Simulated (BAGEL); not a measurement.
# HF/3-21G (density fitting with qzvpp-jkfit) run of AlNH3SF (SMILES [NH2][Al]([F])[SH])

Aim: the vertical ionisation energy of AlNH3SF at HF/3-21G (density fitting with qzvpp-jkfit), from 2 runs. 

The calculation is run with BAGEL 1.2.2.

**1. The structure to begin with**

AlNH3SF has 7 atoms, charge 0, and is taken as a singlet. As SMILES, `[NH2][Al]([F])[SH]`. The coordinates come from a PBE0-D4/def2-TZVP relaxation. This is one conformer, not always the lowest.

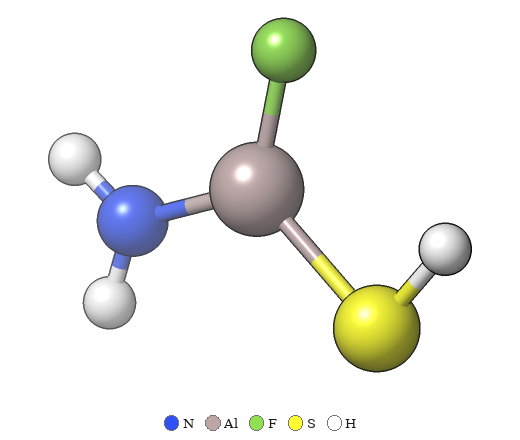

The structure, seen from a chosen angle (nitrogen blue, aluminium light grey, fluorine green, sulfur yellow, hydrogen white).

**2. The energy at HF/3-21G (density fitting with qzvpp-jkfit)**

File input.json:

```json
{ "bagel" : [

{
  "title" : "molecule",
  "basis" : "3-21g",
  "df_basis" : "qzvpp-jkfit",
  "angstrom" : "true",
  "geometry" : [
    { "atom" : "N", "xyz" : [      -0.857100,       0.816800,       0.836500 ] },
    { "atom" : "Al", "xyz" : [       0.369600,      -0.126100,       0.014800 ] },
    { "atom" : "F", "xyz" : [       1.871900,      -0.254700,       0.680200 ] },
    { "atom" : "S", "xyz" : [      -0.032400,      -1.136900,      -1.865300 ] },
    { "atom" : "H", "xyz" : [      -0.715300,       1.300000,       1.708000 ] },
    { "atom" : "H", "xyz" : [      -1.797600,       0.950100,       0.504500 ] },
    { "atom" : "H", "xyz" : [       1.222000,      -1.617300,      -1.924400 ] }
  ]
},

{ "title" : "hf" },

{ "title" : "print", "file" : "orbitals.molden", "orbitals" : "true" }

]}
```

The run is started by

```
BAGEL_NUM_THREADS=1 BAGEL input.json > input.out
```

The log of the run:

```text
* using 1 threads per process

  ===============================================================
  ===============================================================

  *** Geometry ***

  { "atom" : "N", "xyz" : [     -1.619684,      1.543528,      1.580756 ] },
  { "atom" : "Al", "xyz" : [      0.698443,     -0.238294,      0.027968 ] },
  { "atom" : "F", "xyz" : [      3.537378,     -0.481313,      1.285392 ] },
  { "atom" : "S", "xyz" : [     -0.061227,     -2.148430,     -3.524906 ] },
  { "atom" : "H", "xyz" : [     -1.351721,      2.456644,      3.227652 ] },
  { "atom" : "H", "xyz" : [     -3.396972,      1.795429,      0.953367 ] },
  { "atom" : "H", "xyz" : [      2.309245,     -3.056254,     -3.636589 ] },

  Number of auxiliary basis functions:      464

  Since a DF basis is specified, we compute 2- and 3-index integrals:
    o Being stored without compression. Storage requirement is 0.009 GB

  Number of basis functions:       50
  Number of electrons      :       48

    * METHOD: MOLECULE                             0.13

  *** RHF ***

  === Nuclear Repulsion ===
   199.3240623080

      * DIIS with orbital gradients will be used.

  === RHF iteration (3-21g) ===
      0       -790.92072722          0.03157344           0.03
      1       -791.06133943          0.01724934           0.03
      2       -791.11067987          0.00112765           0.03
      3       -791.11130499          0.00025451           0.03
      4       -791.11134454          0.00010045           0.03
      5       -791.11135033          0.00002860           0.03
      6       -791.11135086          0.00001185           0.03
      7       -791.11135093          0.00000230           0.03
      8       -791.11135093          0.00000091           0.03
      9       -791.11135093          0.00000029           0.03
     10       -791.11135093          0.00000007           0.03
     11       -791.11135093          0.00000003           0.03
     12       -791.11135093          0.00000001           0.03
    * SCF iteration converged.

    * Permanent dipole moment:
           (    0.335915,    -0.484614,    -0.590947) a.u.

    * METHOD: HF                                   0.49

    * METHOD: PRINT                                0.01

  ===============================================================
```

Wall time 0.8 s (1 thread of AMD EPYC 9B14 (Zen 4), shared host).

**3. The doublet cation at the same level**

File job.json:

```json
{ "bagel": [

{
  "title": "molecule",
  "basis": "3-21g",
  "df_basis": "qzvpp-jkfit",
  "angstrom": true,
  "geometry": [
    { "atom": "N", "xyz": [   -0.857100,    0.816800,    0.836500 ] },
    { "atom": "Al", "xyz": [    0.369600,   -0.126100,    0.014800 ] },
    { "atom": "F", "xyz": [    1.871900,   -0.254700,    0.680200 ] },
    { "atom": "S", "xyz": [   -0.032400,   -1.136900,   -1.865300 ] },
    { "atom": "H", "xyz": [   -0.715300,    1.300000,    1.708000 ] },
    { "atom": "H", "xyz": [   -1.797600,    0.950100,    0.504500 ] },
    { "atom": "H", "xyz": [    1.222000,   -1.617300,   -1.924400 ] }
  ]
},
{ "title": "uhf", "charge": 1, "nopen": 1 },
{ "title": "print", "file": "orbitals.molden", "orbitals": true }

]}
```

The run is started by

```
BAGEL_NUM_THREADS=1 BAGEL job.json > job.out
```

The log of the run:

```text
* using 1 threads per process

  ===============================================================
  ===============================================================

  *** Geometry ***

  { "atom" : "N", "xyz" : [     -1.619684,      1.543528,      1.580756 ] },
  { "atom" : "Al", "xyz" : [      0.698443,     -0.238294,      0.027968 ] },
  { "atom" : "F", "xyz" : [      3.537378,     -0.481313,      1.285392 ] },
  { "atom" : "S", "xyz" : [     -0.061227,     -2.148430,     -3.524906 ] },
  { "atom" : "H", "xyz" : [     -1.351721,      2.456644,      3.227652 ] },
  { "atom" : "H", "xyz" : [     -3.396972,      1.795429,      0.953367 ] },
  { "atom" : "H", "xyz" : [      2.309245,     -3.056254,     -3.636589 ] },

  Number of auxiliary basis functions:      464

  Since a DF basis is specified, we compute 2- and 3-index integrals:
    o Being stored without compression. Storage requirement is 0.009 GB

  Number of basis functions:       50
  Number of electrons      :       48

    * METHOD: MOLECULE                             0.13

  *** Open-shell HF ***

  === Nuclear Repulsion ===
   199.3240623080

      * DIIS with orbital gradients will be used.

  === UHF iteration (3-21g) ===
      0       -790.53285565          0.06520852           0.06
      1       -790.67146960          0.04403899           0.06
      2       -790.72441057          0.03007534           0.05
      3       -790.76168673          0.00168124           0.06
      4       -790.76252086          0.00094109           0.05
      5       -790.76284914          0.00038290           0.05
      6       -790.76299210          0.00029958           0.06
      7       -790.76308055          0.00017174           0.05
      8       -790.76314315          0.00006809           0.05
      9       -790.76316602          0.00004652           0.05
     10       -790.76317845          0.00001683           0.05
     11       -790.76318440          0.00001230           0.05
     12       -790.76318851          0.00000811           0.05
     13       -790.76319058          0.00000234           0.05
     14       -790.76319060          0.00000171           0.05
     15       -790.76319060          0.00000049           0.05
     16       -790.76319061          0.00000016           0.05
     17       -790.76319061          0.00000009           0.05
     18       -790.76319061          0.00000004           0.05
     19       -790.76319061          0.00000003           0.05
     20       -790.76319061          0.00000001           0.06
    * SCF iteration converged.

    * S^2 (UHF) is 0.7597

    * Permanent dipole moment:
           (    0.786770,     0.552112,     1.360919) a.u.

    * METHOD: UHF                                  1.22

    * METHOD: PRINT                                0.01

  ===============================================================
```

It took 1.5 s on 1 thread of AMD EPYC 9B14 (Zen 4), shared host.

**4. Summary of results**

At HF/3-21G (density fitting with qzvpp-jkfit):

| quantity | value |
| --- | --- |
| singlet AlNH3SF: total energy | -791.11135 Eh |
| singlet AlNH3SF: dipole moment | 2.12 D |
| singlet AlNH3SF: HOMO energy | -10.56 eV |
| singlet AlNH3SF: LUMO energy | 2.92 eV |
| singlet AlNH3SF: HOMO–LUMO gap | 13.48 eV |
| doublet cation: total energy | -790.76319 Eh |
| doublet cation: ⟨S²⟩ | 0.760 |
| vertical ionisation energy (to the doublet cation) | 9.474 eV |

What this shows: The vertical ionisation energy comes to 9.47 eV (914 kJ/mol). The negative HOMO energy of the first species, 10.56 eV, lies 1.09 eV above that difference.
